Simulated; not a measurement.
# Sc on Al(111): change of the work function, part 4 of 6

Aim: the work function of Al(111) at several coverages of Sc (top site), and the dipole that each adsorbate carries.

Plane-wave DFT, LDA, built-in PAW.

So far, work function, upper face (eV): step 2 (the clean slab) 4.16; step 3 (65 atoms, coverage 0.0625 ML, cell 4x4) 3.62.

## 4. Adsorbate added, k-mesh 4×4×1, coverage 0.111 ML (continued)

Step by step:

```
step  energy less that of the first step (eV)  largest force component (eV/Å)
   1                                   0.0000                          1.7279
   2                                  -0.3423                          1.8022
   3                                  -0.6872                          1.6983
   4                                  -0.9929                          1.0707
   5                                  -1.2515                          0.6429
   6                                  -1.5290                          0.4486
   7                                  -1.6577                          0.1287
   8                                  -1.6696                          0.0593
   9                                  -1.6717                          0.0042
```

Forces are held to the 6 operations that the run works with; a distortion that breaks them can't arise in this run.

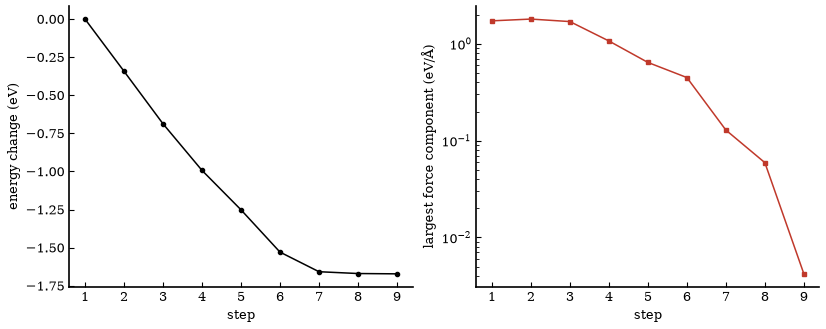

Energy and largest force along the relaxation.

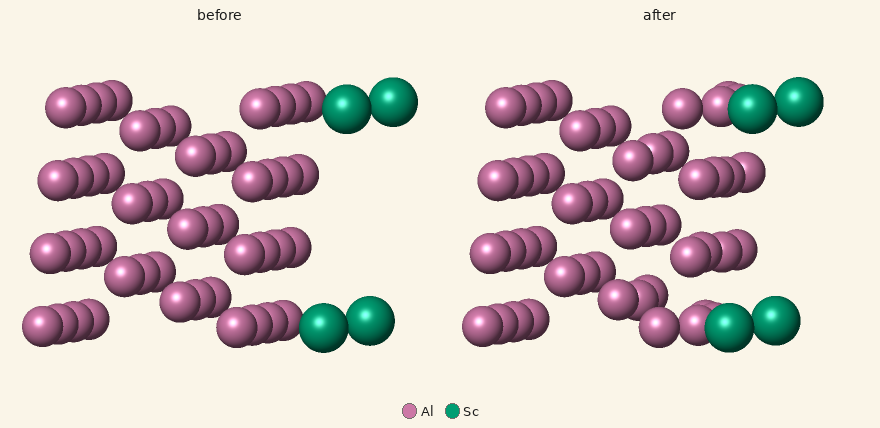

Before and after, at one scale.

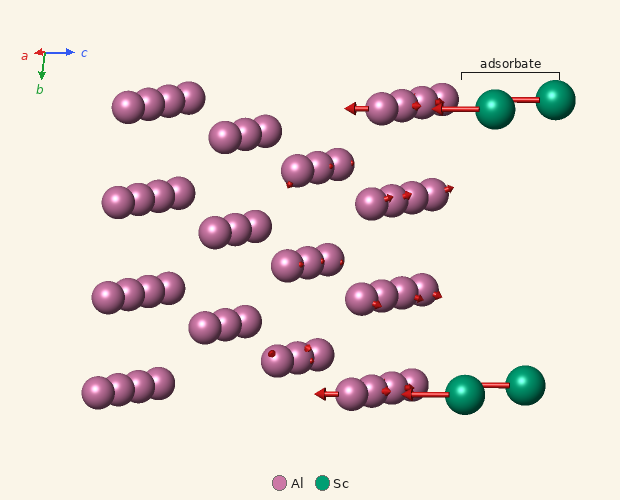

Displacements in the relaxation, scaled; the longest in the cell stands for 1.21 Å. Some periodic images of atoms are drawn too.

The atoms that moved most (Å):

| atom | dx | dy | dz | length |
| --- | --- | --- | --- | --- |
| Sc37 | 0.000 | 0.000 | -1.206 | 1.206 |
| Al4 | 0.000 | 0.000 | -0.617 | 0.617 |
| Al8 | -0.044 | -0.077 | 0.222 | 0.239 |
| Al28 | 0.088 | 0.001 | 0.222 | 0.239 |
| Al16 | -0.088 | 0.001 | 0.222 | 0.239 |
| Al32 | 0.044 | -0.077 | 0.222 | 0.239 |
| Al12 | 0.045 | 0.076 | 0.222 | 0.239 |
| Al24 | -0.045 | 0.076 | 0.222 | 0.239 |

Final coordinates:

```xyz
37
Lattice="8.5913 0.0000 0.0000 4.2957 7.4403 0.0000 0.0000 0.0000 27.8890" Properties=species:S:1:pos:R:3
Al    0.0000    0.0000    9.0000
Al    1.4319    0.8267   11.3383
Al    2.8498    1.6453   13.6431
Al    0.0000    0.0000   15.2166
Al    1.4319    2.4801    9.0000
Al    2.8638    3.3068   11.3383
Al    4.2957    4.1497   13.6431
Al    1.3883    2.4033   16.0552
Al    2.8638    4.9602    9.0000
Al    4.2957    5.7869   11.3383
Al    5.8598    6.5373   13.4745
Al    2.9085    5.0364   16.0552
Al    2.8638    0.0000    9.0000
Al    4.2957    0.8267   11.3383
Al    5.7416    1.6453   13.6431
Al    2.7755    0.0006   16.0552
Al    4.2957    2.4801    9.0000
Al    5.7276    3.3068   11.3383
Al    7.1421    4.1235   13.6595
Al    4.2957    2.4801   15.8944
Al    5.7276    4.9602    9.0000
Al    7.1595    5.7869   11.3383
Al    8.5913    6.6337   13.6595
Al    5.6829    5.0364   16.0552
Al    5.7276    0.0000    9.0000
Al    7.1595    0.8267   11.3383
Al    8.5913    1.8061   13.4745
Al    5.8158    0.0006   16.0552
Al    7.1595    2.4801    9.0000
Al    8.5913    3.3068   11.3383
Al   10.0406    4.1235   13.6595
Al    7.2030    2.4033   16.0552
Al    8.5913    4.9602    9.0000
Al   10.0232    5.7869   11.3383
Al   11.3229    6.5373   13.4745
Al    8.5913    4.9602   15.8964
Sc    0.0000    0.0000   17.6830
```

Numbers from this step:

```
energy at zero smearing        : -20543.1286 eV
work function, upper face      : 3.308 eV
work function, lower face      : 4.187 eV
dipole along the normal        : 0.3104 e·Å
step between the vacuum levels : -0.8788 eV
```

The relaxation took 9 steps and lowered the energy by 1.7 eV; the largest force on the free atoms ends at 0.0042 eV/Å.

The covered face has 3.31 eV, -0.85 eV against the clean one; the bare back face has moved by +0.05 eV, a measure of how thin the slab is.

## 5. Adsorbate added, k-mesh 6×6×1, coverage 0.25 ML

System of this step: Sc/Al(111). The cell holds 17 atoms: 16 Al and 1 Sc. Its edges and angles: a = 5.728 Å, b = 5.728 Å, c = 27.889 Å, α = 90.0°, β = 90.0°, γ = 60.0°. Vacuum lies along c.

Another coverage, to see how the dipoles act on each other as their distance changes.

Input file input.yaml:

```yaml
crystal:
  lattice:
    - [5.7275649276, 0.0, 0.0]
    - [2.8637824638, 4.9602167292, 0.0]
    - [0.0, 0.0, 27.8889911689]
  atoms:
    - { symbol: Al, position: [0.0, 0.0, 0.3227079798] }
    - { symbol: Al, position: [0.1666666667, 0.1666666667, 0.4065499724] }
    - { symbol: Al, position: [0.3333333333, 0.3333333333, 0.4863217039] }
    - { symbol: Al, position: [0.0, 0.0, 0.567732661] }
    - { symbol: Al, position: [0.0, 0.5, 0.3227079798] }
    - { symbol: Al, position: [0.1666666667, 0.6666666667, 0.4065499724] }
    - { symbol: Al, position: [0.3333333333, 0.8333333333, 0.4863217039] }
    - { symbol: Al, position: [0.0, 0.5, 0.567732661] }
    - { symbol: Al, position: [0.5, 0.0, 0.3227079798] }
    - { symbol: Al, position: [0.6666666667, 0.1666666667, 0.4065499724] }
    - { symbol: Al, position: [0.8333333333, 0.3333333333, 0.4863217039] }
    - { symbol: Al, position: [0.5, 0.0, 0.567732661] }
    - { symbol: Al, position: [0.5, 0.5, 0.3227079798] }
    - { symbol: Al, position: [0.6666666667, 0.6666666667, 0.4065499724] }
    - { symbol: Al, position: [0.8333333333, 0.8333333333, 0.4863217039] }
    - { symbol: Al, position: [0.5, 0.5, 0.567732661] }
    - { symbol: Sc, position: [0.0, 0.0, 0.6772920202] }
kpoints:
  mp_grid: { grid: [6, 6, 1] }
hamiltonian:
  xc: lda
scf:
  occupations: { method: fermi_dirac, width: 0.1 }
  convergence: { dr2_threshold: 1.0e-08 }
efield:
  axis: 3
  dipole_correction: true
  ramp_position: 0.97
  ramp_width: 0.06
relax:
  f_tol: 0.02
  max_steps: 60
  constraints: [{ sites: [0, 1, 4, 5, 8, 9, 12, 13] }]
output:
  bader: true
  dos: { projected: true, e_range: [-8, 4] }
  write_potential: true
  write_density: true
  volumetric_format: npy
  elf: true
```

On the command line:

```bash
> dft run input.yaml --threads 4 --pin off --max-ram 6144MiB --backend cpu --events-out ev --progress --plain --runs-dir out
```

Numbers of over 12 decimals in the logs are rounded to 6 here.

What it wrote:

```text
[...]
Crystal: 17 atoms, lattice volume = 792.325 Å³
Basis set: ecut = 420 eV, 15549 PW (Γ)
Bands: 47, of which v1, the nominal top of the filled ones, is band 30 counted from 1 (29 counted from 0)
Symmetry: 6 space group operations
[...]
k-points: 7 of 36 (time reversal used)
[...]
2     Al      0.0263     0.0000
     3     Al     -0.2327     0.0046
     4     Al      0.0189     0.0000
     5     Al     -0.0237     0.0000
     6     Al     -0.0423     0.0008
     7     Al     -0.1864     0.0000
[...]
13     Al      0.0299     0.0000
    14     Al     -0.0424     0.0008
    15     Al     -0.1864     0.0000
    16     Sc      0.8670     0.0021
  estimated error of the sums over rays = 4.6e-4 e
[key lines of the parts left out:]
SCF converged after 7 iterations
Free energy (F): -10290.345978 eV
Fermi energy:    0.654931 eV
Dipole field:    D = 0.044765 V/Å  (p = 0.196009 e·Å, saw-weighted, corrected)
Work function:   Φ+ = 2.9382 eV   Φ− = 4.1867 eV
```

Wall time 73 s (4 threads of Arm Neoverse V2, shared host); peak memory 1.2 GiB; 4.8 min of CPU time.

Relaxation path:

```
step  energy less that of the first step (eV)  largest force component (eV/Å)
   1                                   0.0000                          1.5775
   2                                  -0.3366                          1.6500
   3                                  -0.6750                          1.5602
   4                                  -0.9794                          1.0039
   5                                  -1.2289                          0.6674
   6                                  -1.4923                          0.3534
   7                                  -1.5533                          0.1095
   8                                  -1.5583                          0.1720
   9                                  -1.5599                          0.0064
```

The run keeps the 6 symmetry operations that it works with, so distortions that break them were not tested.

The atoms that moved most (Å):

```csv
atom,dx,dy,dz,length
Sc17,0.000,0.000,-0.964,0.964
Al12,0.000,0.003,0.687,0.687
Al8,0.002,-0.001,0.687,0.687
Al16,-0.002,-0.001,0.687,0.687
Al3,0.000,0.000,0.432,0.432
Al4,0.000,0.000,-0.403,0.403
Al11,0.000,0.084,-0.031,0.089
Al7,0.072,-0.042,-0.031,0.089
```

The relaxation took 9 steps and lowered the energy by 1.6 eV; the largest force on the free atoms ends at 0.0064 eV/Å.

By hand: a sheet of dipoles makes a step −p/(ε₀A) in the electron's potential. With e/ε₀ = 180.95 V·Å, p = 0.1960 e·Å and A = 28.41 Å², that is −180.95 × (0.1960) / 28.41 = -1.248 eV, and the two vacuum levels of the run differ by -1.248 eV.

The covered face has 2.94 eV, -1.22 eV against the clean one; the bare back face has moved by +0.05 eV, a measure of how thin the slab is.

## 6. Work function against coverage

This step: plane-wave DFT, LDA, built-in PAW; work function against coverage.

The runs are now put side by side.

This step gave:

| Quantity | Value |
| --- | --- |
| work function of the clean face | 4.158 eV |
| largest change of the work function | -1.220 eV |

Work function of the covered face against coverage:

```csv
coverage (adsorbates/nm²),work function of the covered face (eV)
0.00,4.16
0.88,3.62
1.56,3.31
3.52,2.94
```

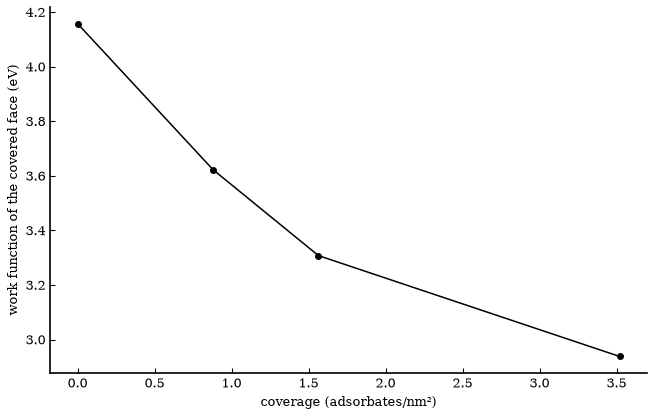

Work function of the covered face, plotted against coverage.

The dipole per adsorbate comes from the change of the cell's dipole. Coverage, by row:

| coverage (1/nm²) | coverage (ML) | work function (eV) | change (eV) | dipole per adsorbate, positive end outwards (debye) | mean height of the added atoms over the highest substrate atom (Å) |
| --- | --- | --- | --- | --- | --- |
| 0.88 | 0.0625 | 3.623 | -0.5354 | 1.694 | 1.643 |
| 1.564 | 0.1111 | 3.308 | -0.8502 | 1.526 | 1.628 |
| 3.52 | 0.25 | 2.938 | -1.22 | 0.957 | 1.405 |

## 7. The slab at 0.25 ML, atoms frozen

This step: plane-wave DFT, LDA, built-in PAW.

To see where the charge goes, the covered slab, the bare substrate and the adsorbate layer are each run at the same frozen positions and on the same grid.

Input file input.yaml:

```yaml
crystal:
  lattice:
    - [5.7275649276, 0.0, 0.0]
    - [2.8637824638, 4.9602167292, 0.0]
    - [0.0, 0.0, 27.8889911689]
  atoms:
    - { symbol: Al, position: [0.0, 0.0, 0.3227079798] }
    - { symbol: Al, position: [0.1666666667, 0.1666666667, 0.4065499724] }
    - { symbol: Al, position: [0.3333333333, 0.3333333333, 0.5018213942] }
    - { symbol: Al, position: [0.0, 0.0, 0.5532688176] }
    - { symbol: Al, position: [0.0, 0.5, 0.3227079798] }
    - { symbol: Al, position: [0.1666666667, 0.6666666667, 0.4065499724] }
    - { symbol: Al, position: [0.3501762114, 0.8249118943, 0.4851958819] }
    - { symbol: Al, position: [0.0005730787, 0.4997134606, 0.5923645361] }
    - { symbol: Al, position: [0.5, 0.0, 0.3227079798] }
    - { symbol: Al, position: [0.6666666667, 0.1666666667, 0.4065499724] }
    - { symbol: Al, position: [0.8249118943, 0.3501762114, 0.4851958819] }
    - { symbol: Al, position: [0.4997134606, 0.0005730787, 0.5923645361] }
    - { symbol: Al, position: [0.5, 0.5, 0.3227079798] }
    - { symbol: Al, position: [0.6666666667, 0.6666666667, 0.4065499724] }
    - { symbol: Al, position: [0.8249118943, 0.8249118943, 0.4851958819] }
    - { symbol: Al, position: [0.4997134606, 0.4997134606, 0.5923645361] }
    - { symbol: Sc, position: [0.0, 0.0, 0.6427316282] }
kpoints:
  mp_grid: { grid: [6, 6, 1] }
hamiltonian:
  xc: lda
scf:
  occupations: { method: fermi_dirac, width: 0.1 }
  convergence: { dr2_threshold: 1.0e-08 }
efield:
  axis: 3
  dipole_correction: true
  ramp_position: 0.97
  ramp_width: 0.06
output:
  write_potential: true
  write_density: true
  volumetric_format: npy
```

What it wrote:

```text
[...]
Crystal: 17 atoms, lattice volume = 792.325 Å³
Basis set: ecut = 420 eV, 15549 PW (Γ)
Bands: 47, of which v1, the nominal top of the filled ones, is band 30 counted from 1 (29 counted from 0)
Symmetry: 6 space group operations
[...]
k-points: 7 of 36 (time reversal used)
[...]
SCF iter   1: F=—  HF=-10290.416678 eV  |F-HF|=—  |Δ(HF+E_count)|=         —  Δρ=3.64e-3  dr2=1.89e0  ethr=1.77e-3  p=0.282 e·Å  D=6.43e-2 V/Å  ΔV_dip=-1.79 eV  dr2_dipole=1.13e0  V_vac-E_F(+/−)=2.47/4.27 eV  ⟨swp⟩=16.9  Hψ=2325  notcnv=0  defer=1
[...]
SCF iter   9: F=-10290.345978 eV  HF=-10290.345978 eV  |F-HF|=3.04e-10  |Δ(HF+E_count)|=   1.78e-8  Δρ=5.19e-7  dr2=5.37e-9  ethr=1.69e-11  p=0.196 e·Å  D=4.48e-2 V/Å  ΔV_dip=-1.25 eV  dr2_dipole=1.60e-11  V_vac-E_F(+/−)=2.94/4.19 eV  ⟨swp⟩=13.9  Hψ=1071  notcnv=0
SCF 1 converged in 9 iterations: F = -10290.345978 eV  dr2 = 5.37e-9
[...]
SCF converged after 9 iterations
Free energy (F): -10290.345978 eV
[...]
Internal energy: -10290.044510 eV  (E = F + TS)
E sigma→0 (E₀):  -10290.195244 eV
Entropy (-TS):   -0.301469 eV (-17.733 meV/atom)
Fermi energy:    0.654939 eV
Dipole field:    D = 0.044756 V/Å  (p = 0.195970 e·Å, saw-weighted, corrected)
Work function:   Φ+ = 2.9383 eV   Φ− = 4.1865 eV
[...]
--- Band table (eV; the first three rows and the last of 7) ---
  k-point 0: bands = [... 26 lower, -1.2929, -0.8346, 0.0347, 0.0347, 0.1658, 0.2801, 0.2801, 0.4393, ... 13 higher]
  k-point 1: bands = [... 26 lower, -0.7985, -0.4973, -0.3769, -0.2680, 0.2391, 0.8567, 0.9925, 1.1278, ... 13 higher]
  k-point 2: bands = [... 26 lower, -0.1042, 0.2864, 0.5283, 0.6964, 0.9912, 1.2945, 1.3403, 1.4190, ... 13 higher]
  k-point 6: bands = [... 26 lower, 0.0118, 0.1452, 0.8894, 1.0459, 1.2274, 1.5851, 1.7103, 1.7182, ... 13 higher]
```

Elapsed: 8 s, on 4 threads; peak memory 1.2 GiB; 31 s of CPU time.

Numbers from this step:

* work function, lower face: 4.186 eV

The work function of the upper face is 2.94 eV.

## 8. The substrate of the 0.25 ML cell alone

System of this step: Sc/Al(111), substrate alone, atoms held. The cell holds 16 atoms: 16 Al. Cell: a = 5.728 Å, b = 5.728 Å, c = 27.889 Å, α = 90.0°, β = 90.0°, γ = 60.0°. Vacuum lies along c.

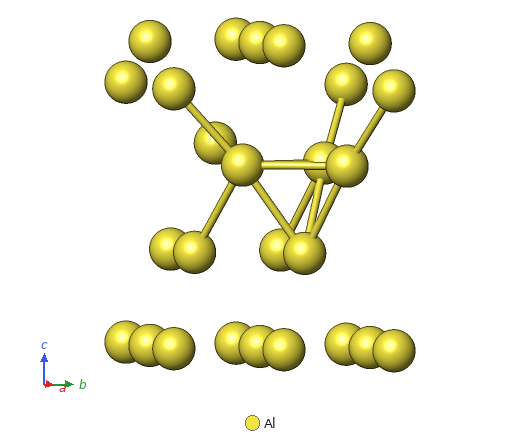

The cell of this step (aluminium yellow). Bonds to atoms that aren't drawn are left out. Some periodic images of atoms are drawn too.

The second part, atoms unmoved.

Changes to input.yaml since step 7:

```diff
@@ -22,3 +22,2 @@
     - { symbol: Al, position: [0.4997134606, 0.4997134606, 0.5923645361] }
-    - { symbol: Sc, position: [0.0, 0.0, 0.6427316282] }
 kpoints:
```

What it wrote:

```text
[...]
Crystal: 16 atoms, lattice volume = 792.325 Å³
Basis set: ecut = 420 eV, 15549 PW (Γ)
Bands: 40, of which v1, the nominal top of the filled ones, is band 24 counted from 1 (23 counted from 0)
Symmetry: 6 space group operations
[...]
k-points: 7 of 36 (time reversal used)
[...]
SCF iter   1: F=—  HF=-8201.292649 eV  |F-HF|=—  |Δ(HF+E_count)|=         —  Δρ=2.29e-3  dr2=3.36e-1  ethr=1.77e-3  p=0.015 e·Å  D=3.37e-3 V/Å  ΔV_dip=-0.09 eV  dr2_dipole=9.01e-2  V_vac-E_F(+/−)=4.14/4.23 eV  ⟨swp⟩=13.7  Hψ=1892  notcnv=0  defer=1
[...]
SCF iter   7: F=-8201.269181 eV  HF=-8201.269181 eV  |F-HF|=1.94e-9  |Δ(HF+E_count)|=   4.93e-8  Δρ=5.30e-7  dr2=5.40e-9  ethr=2.08e-11  p=-0.008 e·Å  D=-1.77e-3 V/Å  ΔV_dip=0.05 eV  dr2_dipole=1.02e-10  V_vac-E_F(+/−)=4.27/4.22 eV  ⟨swp⟩=15.0  Hψ=1122  notcnv=0
SCF 1 converged in 7 iterations: F = -8201.269181 eV  dr2 = 5.40e-9
[...]
SCF converged after 7 iterations
Free energy (F): -8201.269181 eV
[...]
Internal energy: -8200.992926 eV  (E = F + TS)
E sigma→0 (E₀):  -8201.131053 eV
Entropy (-TS):   -0.276255 eV (-17.266 meV/atom)
Fermi energy:    -0.200681 eV
Dipole field:    D = -0.001780 V/Å  (p = -0.007792 e·Å, saw-weighted, corrected)
Work function:   Φ+ = 4.2725 eV   Φ− = 4.2229 eV
[...]
--- Band table (eV; the first three rows and the last of 7) ---
  k-point 0: bands = [... 20 lower, -2.1378, -2.1378, -1.8139, -1.1609, -0.4614, -0.4614, -0.4140, -0.1668, ... 12 higher]
  k-point 1: bands = [... 20 lower, -1.5673, -1.3590, -1.3371, -1.1055, -0.9200, -0.6573, -0.2014, 0.2987, ... 12 higher]
  k-point 2: bands = [... 20 lower, -1.1228, -1.0673, -0.5424, -0.3897, 0.1711, 0.2779, 0.6547, 0.7570, ... 12 higher]
  k-point 6: bands = [... 20 lower, -1.4518, -0.6543, -0.4745, 0.1080, 0.5978, 0.5986, 1.0991, 1.5049, ... 12 higher]
```

Run time: 5.6 s. Hardware: 4 threads; peak memory 0.99 GiB; 21 s of CPU time.

This step gave:

```
energy at zero smearing        : -8201.1311 eV
work function, upper face      : 4.273 eV
work function, lower face      : 4.223 eV
dipole along the normal        : -0.007792 e·Å
step between the vacuum levels : 0.04963 eV
```

The work function of the upper face is 4.27 eV.

(Continued in part 5 of 6.)

[Logs are printed without paths, hosts, clocks, repeated set-up lines and the standing remarks that a program may print on its own settings, such as how far it seeks lower states.]

[Hosts, paths, dates, database ids (printed as entryN), source tags and the programs' standing remarks are cut or masked in the printed files.]

[Maps of the electrostatic potential energy from the program leave out the sawtooth potential of an applied field or a dipole correction, so their vacuum need not be flat; planar profiles and work functions include it.]
